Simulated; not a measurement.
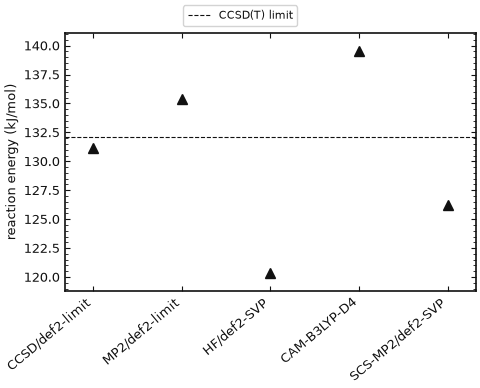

Electronic reaction energy of C₃H₉FSi (C[Si](C)(C)F) + H₂ ([H][H]) → C₃H₁₀Si (C[SiH](C)C) + HF (F) (SMILES in brackets) at several levels (functionals in def2-TZVPP unless a basis is named), isolated molecules at PBE0-D4 triple-zeta geometries, minima by their frequencies, no zero-point or thermal terms. The line is frozen-core CCSD(T) at the basis limit (MP2 extrapolated from triple and quadruple zeta, plus CCSD(T) less MP2 in a smaller set). The distance of HF/def2-SVP and SCS-MP2/def2-SVP to the limit includes basis error.

Q: Which level comes closest to the line (CCSD(T) limit), and which misses most?

A: Closest CCSD/def2-limit (131.2 kJ/mol), against 132.1 kJ/mol; farthest HF/def2-SVP (120.3 kJ/mol).

Q: What do zero-point energy and temperature add?

A: Zero-point change 12.6 kJ/mol; at 298.15 K and 1 bar the CCSD(T) limit plus thermal terms gives an enthalpy of reaction of 142.4 and a free energy of 135.8 kJ/mol (harmonic PBE0-D4 modes, ideal gas).
